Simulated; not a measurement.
# K3Li: one candidate structure

Where does K3Li go from the start given, AlF3 type (R-3c, No. 167)?

Program: an electronic-structure code. Level of theory: DFT PBE, scalar-relativistic, plane waves, PAW. These are calculated values, not measurements.

**1. The structure to begin with**

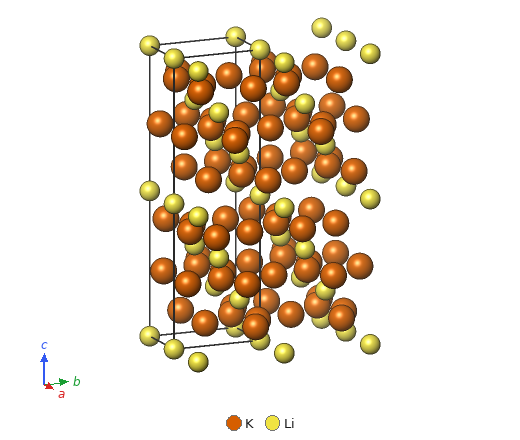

The starting structure, seen slightly off an axis (potassium orange, lithium yellow). 2×2×1 cells are drawn. Atoms on the faces are drawn again on the opposite ones. The cell drawn here is the conventional one.

As a file:

```xyz
8
Lattice="4.1209 2.3792 6.9349 -4.1209 2.3792 6.9349 0.0000 -4.7584 6.9349" Properties=species:S:1:pos:R:3 pbc="T T T"
K    -0.5975   -2.3792    8.6687
K     2.3592    0.6721    8.6687
K    -1.7617    1.7071    8.6687
K     0.5975    2.3792   12.1361
K    -2.3592   -0.6721   12.1361
K     1.7617   -1.7071   12.1361
Li    0.0000    0.0000   10.4024
Li    0.0000    0.0000    0.0000
```

**2. Quick check of gap, pressure and forces**

File input.yaml:

```yaml
crystal:
  lattice:
    - [4.120859032, 2.3791790713, 6.9349270333]
    - [-4.120859032, 2.3791790713, 6.9349270333]
    - [0.0, -4.7583581427, 6.9349270333]
  atoms:
    - { symbol: K, position: [0.1775, 0.3225, 0.75] }
    - { symbol: K, position: [0.75, 0.1775, 0.3225] }
    - { symbol: K, position: [0.3225, 0.75, 0.1775] }
    - { symbol: K, position: [0.8225, 0.6775, 0.25] }
    - { symbol: K, position: [0.25, 0.8225, 0.6775] }
    - { symbol: K, position: [0.6775, 0.25, 0.8225] }
    - { symbol: Li, position: [0.5, 0.5, 0.5] }
    - { symbol: Li, position: [0.0, 0.0, 0.0] }
basis:
  ecutwfc: 420
kpoints:
  mp_grid: { grid: [3, 3, 3] }
hamiltonian:
  xc: pbe
scf:
  occupations: { method: gaussian, width: 0.1 }
  lower_state_search: "off"
output:
  forces: true
  stress: true
  eigenvalues: true
```

Run with:

```console
$ dft run input.yaml --threads 1 --pin off --max-ram 2560MiB --backend cpu --events-out ev --progress --plain --runs-dir out
```

Log, shortened:

```text
Warning: RAYON_NUM_THREADS=1 ignored (pool sized by the plan → 1); use --threads N
[...]
Pseudopotentials: kind: paw
Pseudopotential: K, paw, valence charge 9, recommended cutoff 420 eV (normal), K.paw
Pseudopotential: Li, paw, valence charge 3, recommended cutoff 420 eV (normal), Li.paw
Functional definition: PBE
[...]
Crystal: 8 atoms, lattice volume = 407.951 Å³
Basis set: ecut = 420 eV, 7961 PW (Γ), exchange–correlation on 120×120×120 points (8 copies of the dense FFT grid, shifted against one another)
Bands: 38, of which v1, the nominal top of the filled ones, is band 30 counted from 1 (29 counted from 0)
Symmetry: 12 space group operations
Space group: R-3c (ITA 167), of the structure as read, at distance tolerance 7.4e-5 Å
[...]
Entropy (-TS):   -0.041296 eV (-5.162 meV/atom)
Fermi energy:    2.343907 eV
[...]
--- Forces (eV/Å), atoms counted from 1 ---
  atom   1  K     -0.34795940     0.00000000    -0.00000000
  atom   2  K      0.17397970    -0.30134168    -0.00000000
  atom   3  K      0.17397970     0.30134168     0.00000000
  atom   4  K      0.34795940     0.00000000    -0.00000000
  atom   5  K     -0.17397970     0.30134168     0.00000000
  atom   6  K     -0.17397970    -0.30134168    -0.00000000
  atom   7  Li    -0.00000000     0.00000000    -0.00000000
  atom   8  Li     0.00000000     0.00000000     0.00000000
[...]
--- Stress (GPa, compression-positive) ---
        3.024936       0.000000       0.000000
        0.000000       3.024936      -0.000000
        0.000000      -0.000000       3.155697
  P = ⅓ Tr σ = 3.0685 GPa (30.685 kbar)
--- Band table (eV; the first three rows and the last of 6) ---
[...]
```

It took 5.1 s on 1 thread of Intel Xeon Platinum 8488C (Sapphire Rapids), shared host; peak memory 0.61 GiB.

From the probe: pressure 3.1 GPa, largest force 0.35 eV/Å, gap on this mesh none (metal). By this gap the next run takes a mesh of 6×6×6.

[end of part 1 of 3]
